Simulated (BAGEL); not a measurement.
# B2O2 (diboron dioxide) at HF/aug-cc-pVDZ (density fitting with cc-pvqz-jkfit)

What is the vertical electron affinity of B2O2 (diboron dioxide) at HF/aug-cc-pVDZ (density fitting with cc-pvqz-jkfit)? 

Program for the calculation: BAGEL 1.2.2.

10 further runs of the same task are left out: 5 that didn't finish, 5 set aside as unsound or not needed.

## Step 1: The structure to begin with

The species is B2O2 (4 atoms), meant as a singlet with charge 0. SMILES: `O=BB=O`. The shape is that of a PBE0-D4/def2-TZVP optimisation.

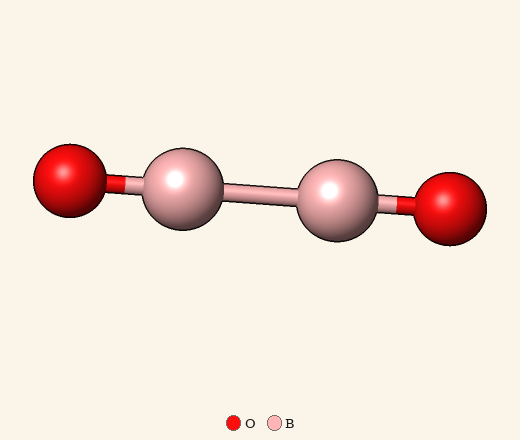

Viewed from a chosen angle; oxygen red, boron pink.

## Step 2: The energy at HF/aug-cc-pVDZ (density fitting with cc-pvqz-jkfit)

File job.json:

```json
{ "bagel": [

{
  "title": "molecule",
  "basis": "aug-cc-pvdz.json",
  "df_basis": "cc-pvqz-jkfit",
  "angstrom": true,
  "geometry": [
    { "atom": "O", "xyz": [      -0.743090,       0.459760,       1.817650 ] },
    { "atom": "B", "xyz": [      -0.302300,       0.187070,       0.739120 ] },
    { "atom": "B", "xyz": [       0.302150,      -0.186920,      -0.739220 ] },
    { "atom": "O", "xyz": [       0.743230,      -0.459920,      -1.817550 ] }
  ]
},

{ "title": "hf" },

{ "title": "print", "file": "orbitals.molden", "orbitals": true }

]}
```

The basis set aug-cc-pVDZ is read from a file made from the Basis Set Exchange's data (not shown).

On the command line:

```bash
$ BAGEL_NUM_THREADS=1 BAGEL job.json > job.out
```

Output:

```text
* using 1 threads per process

  ===============================================================
  ===============================================================

  *** Geometry ***

  { "atom" : "O", "xyz" : [     -1.404237,      0.868820,      3.434861 ] },
  { "atom" : "B", "xyz" : [     -0.571264,      0.353511,      1.396734 ] },
  { "atom" : "B", "xyz" : [      0.570981,     -0.353228,     -1.396923 ] },
  { "atom" : "O", "xyz" : [      1.404501,     -0.869123,     -3.434672 ] },

  Number of auxiliary basis functions:      424

  Since a DF basis is specified, we compute 2- and 3-index integrals:
    o Being stored without compression. Storage requirement is 0.029 GB

  Number of basis functions:       92
  Number of electrons      :       26

    * METHOD: MOLECULE                             0.13

  *** RHF ***

  === Nuclear Repulsion ===
    66.7622229310

      * DIIS with orbital gradients will be used.

  === RHF iteration (aug-cc-pvdz.json) ===
      0       -198.76555376          0.02595063           0.03
      1       -198.80929310          0.03194202           0.03
      2       -199.20267875          0.00271878           0.03
      3       -199.20716814          0.00062957           0.03
      4       -199.20760993          0.00019358           0.03
      5       -199.20764277          0.00003276           0.03
      6       -199.20764387          0.00000772           0.03
      7       -199.20764391          0.00000117           0.03
      8       -199.20764391          0.00000013           0.03
      9       -199.20764391          0.00000004           0.03
     10       -199.20764391          0.00000002           0.03
     11       -199.20764391          0.00000000           0.03
    * SCF iteration converged.

    * Permanent dipole moment:
           (    0.000308,    -0.000330,     0.000216) a.u.

    * METHOD: HF                                   0.43

    * METHOD: PRINT                                0.01

  ===============================================================
```

It took 0.74 s on 1 thread of Arm Neoverse V2, shared host; peak memory 0.096 GiB.

## Step 3: The doublet anion

File input.json:

```json
{ "bagel": [

{
  "title": "molecule",
  "basis": "aug-cc-pvdz.json",
  "df_basis": "cc-pvqz-jkfit",
  "angstrom": true,
  "geometry": [
    { "atom": "O", "xyz": [      -0.743090,       0.459760,       1.817650 ] },
    { "atom": "B", "xyz": [      -0.302300,       0.187070,       0.739120 ] },
    { "atom": "B", "xyz": [       0.302150,      -0.186920,      -0.739220 ] },
    { "atom": "O", "xyz": [       0.743230,      -0.459920,      -1.817550 ] }
  ]
},

{ "title": "uhf", "charge": -1, "nopen": 1 },

{ "title": "print", "file": "orbitals.molden", "orbitals": true }

]}
```

The basis set aug-cc-pVDZ is read from a file made from the Basis Set Exchange's data (not shown).

On the command line:

```bash
$ BAGEL_NUM_THREADS=1 BAGEL input.json > input.out
```

Output:

```text
* using 1 threads per process

  ===============================================================
  ===============================================================

  *** Geometry ***

  { "atom" : "O", "xyz" : [     -1.404237,      0.868820,      3.434861 ] },
  { "atom" : "B", "xyz" : [     -0.571264,      0.353511,      1.396734 ] },
  { "atom" : "B", "xyz" : [      0.570981,     -0.353228,     -1.396923 ] },
  { "atom" : "O", "xyz" : [      1.404501,     -0.869123,     -3.434672 ] },

  Number of auxiliary basis functions:      424

  Since a DF basis is specified, we compute 2- and 3-index integrals:
    o Being stored without compression. Storage requirement is 0.029 GB

  Number of basis functions:       92
  Number of electrons      :       26

    * METHOD: MOLECULE                             0.13

  *** Open-shell HF ***

  === Nuclear Repulsion ===
    66.7622229310

      * DIIS with orbital gradients will be used.

  === UHF iteration (aug-cc-pvdz.json) ===
      0       -198.71070253          0.05044287           0.06
      1       -198.91015957          0.04933481           0.06
      2       -199.01285701          0.03516582           0.06
      3       -199.19753075          0.00265520           0.06
      4       -199.19928528          0.00069698           0.06
      5       -199.19968926          0.00033914           0.06
      6       -199.19990311          0.00016028           0.06
      7       -199.19995796          0.00008038           0.06
      8       -199.19997119          0.00003938           0.06
      9       -199.19997476          0.00000656           0.06
     10       -199.19997507          0.00000294           0.06
     11       -199.19997523          0.00000209           0.06
     12       -199.19997540          0.00000128           0.06
     13       -199.19997549          0.00000074           0.06
     14       -199.19997551          0.00000032           0.06
     15       -199.19997551          0.00000012           0.06
     16       -199.19997551          0.00000006           0.06
     17       -199.19997551          0.00000003           0.06
     18       -199.19997551          0.00000001           0.06
    * SCF iteration converged.

    * S^2 (UHF) is 0.7608

    * Permanent dipole moment:
           (    0.000183,    -0.000059,     0.000100) a.u.

    * METHOD: UHF                                  1.25

    * METHOD: PRINT                                0.01

  ===============================================================
```

It took 1.6 s on 1 thread of Arm Neoverse V2, shared host; peak memory 0.096 GiB.

## Step 4: Outcome

At HF/aug-cc-pVDZ (density fitting with cc-pvqz-jkfit):

| quantity | value |
| --- | --- |
| singlet B2O2: total energy | -199.20764 Eh |
| singlet B2O2: dipole moment | 0.00 D |
| singlet B2O2: HOMO energy | -14.73 eV |
| singlet B2O2: LUMO energy | 0.62 eV |
| singlet B2O2: HOMO–LUMO gap | 15.35 eV |
| doublet anion: total energy | -199.19998 Eh |
| doublet anion: ⟨S²⟩ | 0.761 |
| vertical electron affinity (to the doublet anion) | -0.209 eV |

What this shows: The anion lies 0.21 eV (20.1 kJ/mol) above the neutral: the electron isn't bound at this level, and such a value depends on the basis. Hartree–Fock misses the correlation that binds many anions.
